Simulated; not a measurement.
**One crystal, many levels of theory: MoSi2N4/MoSi2N4 (MoSi2N4 type multilayer)**

Wanted: a ladder of band gaps for MoSi2N4/MoSi2N4 (MoSi2N4 type multilayer), from density functionals to G0W0.

Program: an electronic-structure code. Level of theory: density functionals, hybrids and G0W0, plane waves, PAW. Results are calculated unless marked as measured.

### Step 1. The starting structure

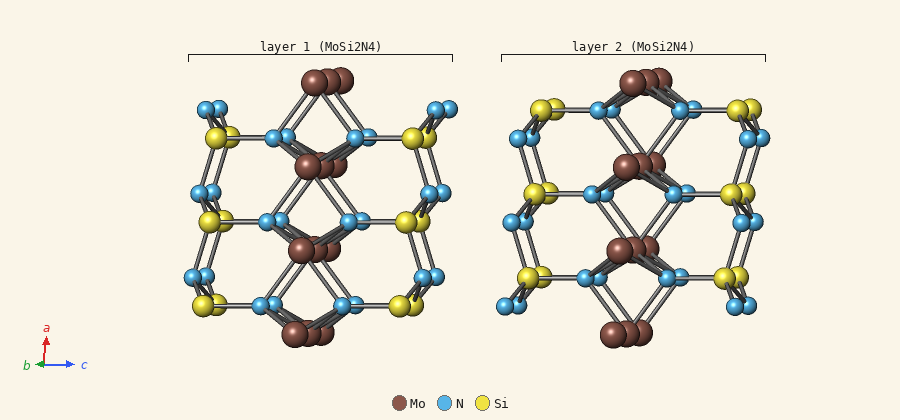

The cell as given, from the side, with the c axis across the page (molybdenum brown, nitrogen blue, silicon yellow). 3×2×1 cells are drawn. Bonds to atoms that aren't drawn are left out. Some periodic images of atoms are drawn too.

The cell holds 14 atoms: 2 Mo, 8 N and 4 Si. Cell: a = 2.879 Å, b = 2.879 Å, c = 56.400 Å, α = 90.0°, β = 90.0°, γ = 120.0°. It derives from Mo1N4Si2. Regions: layer 1 (MoSi2N4), 7 atoms (1 Mo, 4 N and 2 Si); layer 2 (MoSi2N4), 7 atoms (1 Mo, 4 N and 2 Si). Vacuum lies along c.

Coordinates:

```xyz
14
Lattice="2.8792 0.0000 0.0000 -1.4396 2.4935 0.0000 0.0000 0.0000 56.4000" Properties=species:S:1:pos:R:3
Mo    0.0000    0.0000   23.3918
N     0.0000    1.6623   24.6243
N     0.0000    1.6623   22.1583
Si    0.0000    1.6623   26.3578
Si    0.0000    1.6623   20.4231
N     1.4396    0.8312   26.8584
N     1.4396    0.8312   19.9120
Mo    0.0000    0.0000   33.0082
N     1.4396    0.8312   34.2417
N     1.4396    0.8312   31.7757
Si    1.4396    0.8312   35.9769
Si    1.4396    0.8312   30.0422
N     0.0000    1.6623   36.4880
N     0.0000    1.6623   29.5416
```

The structure was relaxed with PBEsol-D3(BJ). At the settings of the band run the largest force is still 0.09 eV/Å. The runs that relaxed it are not among those shown. The Coulomb interaction is cut off across the vacuum.

The logs state that the PAW files were generated under PBE.

### Step 2. PBEsol on the 9×9×1 mesh

Levels along a band path and on the mesh show where this functional puts the band edges.

This step: DFT, PBEsol, plane waves, PAW; PAW set soft_1.

Input file input.yaml:

```yaml
crystal:
  lattice:
    - [2.8792076796, 0.0, 0.0]
    - [-1.4396038398, 2.4934669933, 0.0]
    - [0.0, 0.0, 56.4]
  atoms:
    - { symbol: Mo, position: [0.0, 0.0, 0.4147479576] }
    - { symbol: "N", position: [0.3333333333, 0.6666666667, 0.4366006737] }
    - { symbol: "N", position: [0.3333333333, 0.6666666667, 0.3928771717] }
    - { symbol: Si, position: [0.3333333333, 0.6666666667, 0.4673375125] }
    - { symbol: Si, position: [0.3333333333, 0.6666666667, 0.362112099] }
    - { symbol: "N", position: [0.6666666667, 0.3333333333, 0.476213252] }
    - { symbol: "N", position: [0.6666666667, 0.3333333333, 0.353048852] }
    - { symbol: Mo, position: [0.0, 0.0, 0.5852520424] }
    - { symbol: "N", position: [0.6666666667, 0.3333333333, 0.6071228283] }
    - { symbol: "N", position: [0.6666666667, 0.3333333333, 0.5633993263] }
    - { symbol: Si, position: [0.6666666667, 0.3333333333, 0.637887901] }
    - { symbol: Si, position: [0.6666666667, 0.3333333333, 0.5326624875] }
    - { symbol: "N", position: [0.3333333333, 0.6666666667, 0.646951148] }
    - { symbol: "N", position: [0.3333333333, 0.6666666667, 0.523786748] }
  periodic: [true, true, false]
kpoints:
  mp_grid: { grid: [9, 9, 1] }
  band_path:
    path:
      - [0, 0, 0]
      - [0.5, 0, 0]
      - [0.3333333333333, 0.3333333333333, 0]
      - [0, 0, 0]
    npoints: 10
hamiltonian:
  xc: pbesol
  pseudopotentials: { kind: paw, paw: { folder: soft_1 }, xc_functional: pbe }
scf:
  occupations: { method: fermi_dirac, width: 0.02 }
  n_extra_bands: 8
output:
  eigenvalues: true
  forces: true
  stress: true
  write_density: true
  write_potential: true
  elf: true
  volumetric_format: npy
```

On the command line:

```sh
$ dft run input.yaml --threads 2 --pin off --max-ram 92160MiB --backend cuda --events-out ev --progress --plain --runs-dir out --devices 1 --max-vram 13GiB
```

Numbers of over 12 decimals in the logs are rounded to 6 here.

What it wrote:

```text
scf.n_extra_bands = 8 over 42 filled bands (N_el = 84.0): the run solves 50 bands
GPUs: using 1 of 1 available (devices: 1).
Engine: dft, x86_64-unknown-linux-gnu
Pseudopotentials: kind: paw
Pseudopotential: Mo, paw, valence charge 14, recommended cutoff 420 eV (normal), soft_1/Mo.paw
Pseudopotential: N, paw, valence charge 5, recommended cutoff 420 eV (normal), soft_1/N.paw
Pseudopotential: Si, paw, valence charge 4, recommended cutoff 420 eV (normal), soft_1/Si.paw
Functional definition: PBEsol
  exchange = pbesol_x
  correlation = pbesol_c
device memory: the entry about to start is reckoned to put 4.1 GiB on a device that reports 42.4 GiB free (of which the cap on the GPU budget leaves the run 13.0 GiB)
GPU FFT provider: cuFFT
GPU libraries: cuBLAS 13.8.2, cuFFT 12.4.0, cuSOLVER 12.3.4
Crystal: 14 atoms, lattice volume = 404.907 Å³
Basis set: ecut = 420 eV, 7917 PW (Γ), exchange–correlation on 40×40×768 points (8 copies of the dense FFT grid, shifted against one another)
Bands: 50, of which v1, the nominal top of the filled ones, is band 42 counted from 1 (41 counted from 0)
Symmetry: 12 space group operations
Space group: P-3m1 (ITA 164), of the structure as read, at distance tolerance 7.4e-5 Å
k-points: 12 of 81
Non-local potential: Mo, projectors of the file, l = 0: 3, l = 1: 2, l = 2: 2, l = 3: 1
Non-local potential: N, projectors of the file, l = 0: 2, l = 1: 2, l = 2: 1
Non-local potential: Si, projectors of the file, l = 0: 2, l = 1: 2, l = 2: 1
PAW form: soft (Blöchl's): semilocal exchange-correlation on the pseudo side does not see the compensation charge
PAW frozen core: Mo, regenerated for the run's functional, and the local potential with it (the file was generated under x = pbe(κ = 0.804, μ = 0.219515), c = pbe(β = 0.066725))
PAW frozen core: N, regenerated for the run's functional, and the local potential with it (the file was generated under x = pbe(κ = 0.804, μ = 0.219515), c = pbe(β = 0.066725))
PAW frozen core: Si, regenerated for the run's functional, and the local potential with it (the file was generated under x = pbe(κ = 0.804, μ = 0.219515), c = pbe(β = 0.066725))
PAW one-centre angular grid: Mo, 590 points (default); XC on 64 Gauss nodes
PAW one-centre angular grid: N, 110 points (default); XC on 64 Gauss nodes
PAW one-centre angular grid: Si, 110 points (default); XC on 64 Gauss nodes
Initial density: superposition of atomic densities (neutral atoms: chi_scale 0, normalization atom)
Initial wavefunctions: pseudopotential atomic-orbital guess
GPU buffer pool allocated for 153600 grid points (all kernels)
GPU transforms: local potential and band sums: pruned to the plane-wave sphere, on 20×20×384
Functional: x = pbesol(κ = 0.804, μ = 0.123457), c = pbesol(β = 0.046)
SCF iter   1: F=—  HF=-15342.235583 eV  |F-HF|=—  |Δ(HF+E_count)|=         —  Δρ=1.19e-1  dr2=6.72e1  ethr=3.10e-3  ⟨swp⟩=14.7  Hψ=4882  notcnv=0
preconditioner: auto → Resta (q_TF=auto, 2.099 Å⁻¹)  ε∞=2.4  [insulator: Δε(μ)=1.997 eV  Ē_g=13.030 eV  σ=0.020 eV  W_gap=1.00  n_scr=36 (ndim 8)  ℏωp=15.2 eV  f_vac=0.643  D(μ)=0.00/eV (n_scr^D=0)  ε∞_Penn≈2.4  vacuum switching on, ρ_ref=1.2e-2 e/Å³]
SCF iter   2: F=—  HF=-15327.437195 eV  |F-HF|=—  |Δ(HF+E_count)|=    1.48e1  Δρ=6.35e-2  dr2=2.30e1  ethr=3.10e-3  ⟨swp⟩=6.6  Hψ=2414  notcnv=0  defer=24
SCF iter   3: F=—  HF=-15324.277220 eV  |F-HF|=—  |Δ(HF+E_count)|=    3.16e0  Δρ=2.41e-2  dr2=2.16e0  ethr=3.10e-3  ⟨swp⟩=5.0  Hψ=1726  notcnv=0  defer=27
SCF iter   4: F=—  HF=-15323.848931 eV  |F-HF|=—  |Δ(HF+E_count)|=   4.28e-1  Δρ=1.01e-2  dr2=2.34e-1  ethr=2.57e-3  ⟨swp⟩=3.1  Hψ=927  notcnv=0  defer=29
SCF iter   5: F=—  HF=-15323.857513 eV  |F-HF|=—  |Δ(HF+E_count)|=   8.58e-3  Δρ=3.57e-3  dr2=7.54e-2  ethr=2.79e-4  ⟨swp⟩=3.5  Hψ=1411  notcnv=0  defer=29
SCF iter   6: F=—  HF=-15323.846300 eV  |F-HF|=—  |Δ(HF+E_count)|=   1.12e-2  Δρ=1.27e-3  dr2=1.34e-2  ethr=8.98e-5  ⟨swp⟩=4.5  Hψ=1243  notcnv=0  defer=29
SCF iter   7: F=—  HF=-15323.846474 eV  |F-HF|=—  |Δ(HF+E_count)|=   1.74e-4  Δρ=8.91e-4  dr2=1.03e-2  ethr=1.60e-5  ⟨swp⟩=4.8  Hψ=1644  notcnv=0  defer=29
SCF iter   8: F=—  HF=-15323.845526 eV  |F-HF|=—  |Δ(HF+E_count)|=   9.48e-4  Δρ=5.40e-4  dr2=2.91e-3  ethr=1.23e-5  ⟨swp⟩=2.0  Hψ=780  notcnv=0  defer=30
SCF iter   9: F=—  HF=-15323.845244 eV  |F-HF|=—  |Δ(HF+E_count)|=   2.82e-4  Δρ=1.05e-4  dr2=8.98e-5  ethr=3.46e-6  ⟨swp⟩=3.2  Hψ=1190  notcnv=0  defer=30
SCF iter  10: F=—  HF=-15323.845412 eV  |F-HF|=—  |Δ(HF+E_count)|=   1.68e-4  Δρ=3.73e-5  dr2=7.25e-6  ethr=1.07e-7  ⟨swp⟩=3.2  Hψ=1402  notcnv=0  defer=30
SCF iter  11: F=—  HF=-15323.845411 eV  |F-HF|=—  |Δ(HF+E_count)|=   1.02e-6  Δρ=1.06e-5  dr2=2.98e-7  ethr=8.63e-9  ⟨swp⟩=3.5  Hψ=1327  notcnv=0  defer=30
SCF iter  12: F=—  HF=-15323.845411 eV  |F-HF|=—  |Δ(HF+E_count)|=   4.98e-8  Δρ=4.97e-6  dr2=1.18e-7  ethr=1.19e-10  ⟨swp⟩=32.8  Hψ=8850  notcnv=0
SCF iter  13: F=-15323.845411 eV  HF=-15323.845411 eV  |F-HF|=9.31e-9  |Δ(HF+E_count)|=  2.46e-10  Δρ=1.66e-6  dr2=1.46e-8  ethr=1.19e-10  ⟨swp⟩=15.2  Hψ=7103  notcnv=0
SCF 1 converged in 13 iterations: F = -15323.845411 eV  dr2 = 1.46e-8
[...]
device memory: the entry about to start is reckoned to put 2.9 GiB on a device that reports 43.2 GiB free (of which the cap on the GPU budget leaves the run 13.0 GiB)
NSCF: frozen V_eff on 31 k-points
WARN: The output density's exchange-correlation potential varies sharply where the density is thin. Do not read a vacuum level from v_tot or v_xc, or from such a field of the output density. On a cell that repeats whose density bears no net charge and no dipole along the vacuum's axis use v_es (v_loc + v_h of the components); under efield.dipole_correction with no amplitude use v_es + v_field, which holds any externa [...]
SCF converged after 13 iterations
Free energy (F): -15323.845411 eV
Harris-Foulkes:  -15323.845411 eV  (|F-HF|=9.31e-9)
Internal energy: -15323.845411 eV  (E = F + TS)
E sigma→0 (E₀):  -15323.845411 eV
Fermi energy:    -4.495688 eV
--- Per-component energies (eV) ---
  E_band       = -1638.547848
  E_kinetic    = 2076.996159
  E_local      = -714184.207036  (includes V_loc(G=0)·N_el)
  E_nonlocal   = 663.064048
  E_hartree    = 355770.658292
  E_xc         = -1056.811359
  E_vxc        = -1244.743878  (∫ρ·V_xc dr)
  E_paw        = -9286.340071  (= ΣΔE_a)
  E_vpaw       = -490.960898  (= ΣTr[D̂ρ^β])
  E_aug_tail   = 0.006970  (compensation charges beyond the density's cutoff)
  E_ewald      = 350692.017953
  E_core_change = 0.769633  (= ΣΔE_core)
  E_smearing   = -0.000000  (= −TS)
  E_closure    = -0.000000  (closes the sum)
  Σ components = -15323.845411   (vs F -15323.845411, Δ=0.00e0)
--- Forces (eV/Å), atoms counted from 1 ---
  atom   1  Mo    -0.00000000    -0.00000000    -0.03270740
  atom   2  N     -0.00000000    -0.00000000     0.00678013
  atom   3  N      0.00000000    -0.00000000    -0.02240145
  atom   4  Si    -0.00000000    -0.00000000     0.00217252
  atom   5  Si     0.00000000    -0.00000000    -0.08977726
  atom   6  N      0.00000000     0.00000000     0.00458110
  atom   7  N      0.00000000     0.00000000    -0.03790289
  atom   8  Mo    -0.00000000     0.00000000     0.03270740
  atom   9  N      0.00000000     0.00000000     0.02240145
  atom  10  N     -0.00000000     0.00000000    -0.00678013
  atom  11  Si     0.00000000     0.00000000     0.08977726
  atom  12  Si     0.00000000     0.00000000    -0.00217252
  atom  13  N     -0.00000000    -0.00000000     0.03790289
  atom  14  N     -0.00000000    -0.00000000    -0.00458110
  max |Σ_I F_I| component: 1.85e-17 eV/Å
--- 2D stress c σ (N/m, compression-positive) ---
        7.361707       0.000000       0.000000
        0.000000       7.361707       0.000000
        0.000000       0.000000       0.000000
  P = ½ c Tr σ = 7.3617 N/m
--- Band table (eV; the first three rows and the last of 12) ---
  k-point 0: bands = [... 38 lower, -8.0099, -7.3560, -5.4429, -5.3201, -2.5563, -2.5563, -2.5551, -2.5551, ... 4 higher]
  k-point 1: bands = [... 38 lower, -7.6917, -7.3252, -5.6940, -5.6415, -2.7530, -2.6720, -2.6004, -2.6000, ... 4 higher]
  k-point 2: bands = [... 38 lower, -7.8482, -7.4478, -6.4365, -6.4153, -2.6822, -2.6594, -2.6574, -2.5769, ... 4 higher]
  k-point 11: bands = [... 38 lower, -7.7392, -7.7392, -5.7866, -5.7866, -3.6435, -3.6435, -1.2086, -1.2086, ... 4 higher]
```

Wall time 11 s (1 × NVIDIA H100 80GB HBM3 (shared by 6 runs) with 2 threads of AMD EPYC 7R13 (Zen 3), shared host); peak memory 1.1 GiB; 11 s of CPU time.

Numbers from this step:

```
filled bands                    : 42
gap                             : 1.677 eV
valence top at                  : Γ
conduction bottom at            : K
least direct gap                : 2.143 eV
cell height                     : 56.40 Å
thickness between outer atoms   : 16.58 Å
ionisation potential (top face) : 5.320 eV
electron affinity (top face)    : 3.643 eV
```

Over mesh and path the gap is 1.677 eV, from k = Γ to k = (0.333, 0.333, 0.000). The least direct gap found is 2.143 eV, at k = (0.333, 0.333, 0.000). The program's warnings for this run: xc potential rough in thin density.

### Step 3. PBEsol+SOC on the 9×9×1 mesh

This run has two-component orbitals with spin-orbit coupling.

This step: DFT, PBEsol with spin-orbit coupling, plane waves, PAW; PAW set soft_1.

input.yaml, as its differences from that of step 2:

```diff
@@ -24,14 +24,13 @@
   band_path:
-    path:
-      - [0, 0, 0]
-      - [0.5, 0, 0]
-      - [0.3333333333333, 0.3333333333333, 0]
-      - [0, 0, 0]
-    npoints: 10
+    path: [[0.0, 0.0, 0.0], [0.5, 0.0, 0.0], [0.3333333333, 0.3333333333, 0.0]]
+    npoints: 1
 hamiltonian:
   xc: pbesol
-  pseudopotentials: { kind: paw, paw: { folder: soft_1 }, xc_functional: pbe }
+  pseudopotentials: { kind: paw_fr, paw: { folder: soft_1 }, xc_functional: pbe }
 scf:
-  occupations: { method: fermi_dirac, width: 0.02 }
-  n_extra_bands: 8
+  occupations: { method: fixed }
+  n_extra_bands: 16
+magnetization:
+  noncollinear: true
+  spin_orbit: true
 output:
@@ -40,5 +39 @@
   stress: true
-  write_density: true
-  write_potential: true
-  elf: true
-  volumetric_format: npy
```

What it wrote:

```text
[...]
GPUs: using 1 of 1 available (devices: 1).
[...]
non-collinear run that drives no moment, with spin-orbit: no starting moment large enough to seed its density (crystal.atoms[].spin), no starting occupations that ask for one, no magnetisation constraint and no magnetic field, so the semilocal B_xc is pinned to zero
[...]
GPU FFT provider: cuFFT
GPU libraries: cuBLAS 13.8.2, cuFFT 12.4.0, cuSOLVER 12.3.4
Crystal: 14 atoms, lattice volume = 404.907 Å³
Basis set: ecut = 420 eV, 7917 PW (Γ), exchange–correlation on 40×40×768 points (8 copies of the dense FFT grid, shifted against one another)
Bands: 100, of which v1, the nominal top of the filled ones, is band 84 counted from 1 (83 counted from 0)
Symmetry: 12 space group operations + 12 with time reversal
[...]
k-points: 12 of 81
[...]
atom  10  N     -0.00000000     0.00000000    -0.00680008
  atom  11  Si    -0.00000000     0.00000000     0.08948073
  atom  12  Si     0.00000000     0.00000000    -0.00187762
  atom  13  N      0.00000000    -0.00000000     0.03782675
  atom  14  N     -0.00000000    -0.00000000    -0.00457565
  max |Σ_I F_I| component: 4.63e-17 eV/Å
--- 2D stress c σ (N/m, compression-positive) ---
        7.350791       0.000000       0.000000
        0.000000       7.350791       0.000000
        0.000000       0.000000       0.000000
  P = ½ c Tr σ = 7.3508 N/m
--- Band table (eV; the first three rows and the last of 12) ---
  k-point 0: bands = [... 80 lower, -5.4427, -5.4427, -5.3201, -5.3201, -2.6052, -2.6052, -2.6041, -2.6041, ... 12 higher]
  k-point 1: bands = [... 80 lower, -5.6936, -5.6936, -5.6412, -5.6412, -2.7674, -2.7674, -2.6959, -2.6959, ... 12 higher]
  k-point 2: bands = [... 80 lower, -6.4355, -6.4355, -6.4144, -6.4144, -2.7166, -2.7166, -2.6787, -2.6787, ... 12 higher]
  k-point 11: bands = [... 80 lower, -5.8502, -5.8502, -5.7216, -5.7216, -3.6459, -3.6459, -3.6432, -3.6432, ... 12 higher]
[key lines of the parts left out:]
SCF converged after 12 iterations
Magnetization: |M| = 0.0000 μB,  M = (+0.0000, +0.0000, +0.0000) μB
Free energy (F): -15326.148115 eV
Fermi energy:    -5.320058 eV
```

The job ended after 14 s (1 × NVIDIA H100 80GB HBM3 (shared by 6 runs) with 2 threads; peak memory 1.1 GiB).

Numbers from this step:

* gap: 1.674 eV
* valence top at: Γ
* conduction bottom at: K
* least direct gap: 2.076 eV
* cell height: 56.40 Å
* thickness between outer atoms: 16.58 Å
* ionisation potential (top face): 5.320 eV
* electron affinity (top face): 3.646 eV

Over mesh and listed points the gap is 1.674 eV, from k = Γ to k = (0.333, 0.333, 0.000). The least direct gap found is 2.076 eV, at k = (0.333, 0.333, 0.000). PBEsol+SOC against PBEsol: 1.674 − 1.677 = −0.003 eV, with the same mesh, set of files (read in its fully relativistic form for the spin-orbit run) and cutoff, and both edges at the same k points. The spin-orbit run sees mesh and listed points alone, so its gap is an upper bound: the coupling can move an edge off these points, and the change over the zone, its sign included where it is small, is not known.

### Step 4. HSE06 on the 9×9×1 mesh

HSE06 mixes in a quarter of exact exchange at short range.

This step: DFT, HSE06, plane waves, PAW; PAW set soft_1.

input.yaml, as its differences from that of step 3:

```diff
@@ -27,13 +27,8 @@
 hamiltonian:
-  xc: pbesol
-  pseudopotentials: { kind: paw_fr, paw: { folder: soft_1 }, xc_functional: pbe }
+  xc: hse06
+  pseudopotentials: { kind: paw, paw: { folder: soft_1 } }
 scf:
   occupations: { method: fixed }
-  n_extra_bands: 16
-magnetization:
-  noncollinear: true
-  spin_orbit: true
+  n_extra_bands: 8
 output:
   eigenvalues: true
-  forces: true
-  stress: true
```

What it wrote:

```text
[...]
GPUs: using 1 of 1 available (devices: 1).
[...]
davidson cushion auto → on  (no smearing: the cushion is to keep the highest requested band from converging to the state above it; pin scf.eigensolver.cushion to override)
[...]
GPU FFT provider: cuFFT
GPU libraries: cuBLAS 13.8.2, cuFFT 12.4.0, cuSOLVER 12.3.4
Crystal: 14 atoms, lattice volume = 404.907 Å³
Basis set: ecut = 420 eV, 7917 PW (Γ)
[...]
k-point 0: bands = [... 38 lower, -8.8623, -8.2384, -5.9631, -5.8482, -2.1686, -2.1686, -2.1674, -2.1674, ... 4 higher]
  k-point 1: bands = [... 38 lower, -8.5558, -8.2079, -6.2537, -6.2016, -2.3652, -2.2901, -2.2228, -2.2224, ... 4 higher]
  k-point 2: bands = [... 38 lower, -8.7382, -8.3371, -7.0459, -7.0267, -2.3224, -2.2961, -2.2940, -2.2223, ... 4 higher]
  k-point 11: bands = [... 38 lower, -8.6523, -8.6523, -6.2334, -6.2334, -3.6009, -3.6009, -0.6737, -0.6737, ... 4 higher]
  the weakly bound empty levels are not read free of the cell's end (exact_exchange)
[key lines of the parts left out:]
Free energy (F): -15545.818120 eV
Fermi energy:    -5.848185 eV
```

Run time: 81 s. Hardware: 1 × NVIDIA H100 80GB HBM3 (shared by 6 runs) with 2 threads; peak memory 2.5 GiB.

Numbers from this step:

```yaml
gap: 2.247 eV
valence_top_at: Γ
conduction_bottom_at: K
least_direct_gap: 2.632 eV
ionisation_potential_top_face: 5.848 eV
electron_affinity_top_face: 3.601 eV
exact_exchange_fraction: 0.25
```

Over mesh and listed points the gap is 2.247 eV, from k = Γ to k = (0.333, 0.333, 0.000). The least direct gap found is 2.632 eV, at k = (0.333, 0.333, 0.000). HSE06 against PBEsol: 2.247 − 1.677 = +0.570 eV, with the same mesh, files and cutoff, and both edges at the same k points. The program's warnings for this run: metallic iterate.

[end of part 1 of 2]

[Paths, hosts, dates, memory and timing lines, banners, echoed tables and standing remarks are left out of the program output.]

[Logs are printed without paths, hosts, clocks, repeated set-up lines and the standing remarks that a program may print on its own settings, such as how far it seeks lower states.]

[Runs of the session that timed out or met a known fault of the program may be left out.]

[Cells called generated may have been cut or substituted from an entry of the Crystallography Open Database or the Materials Project.]

[Hosts, paths, dates, database ids (printed as entryN), source tags and the programs' standing remarks are cut or masked in the printed files.]
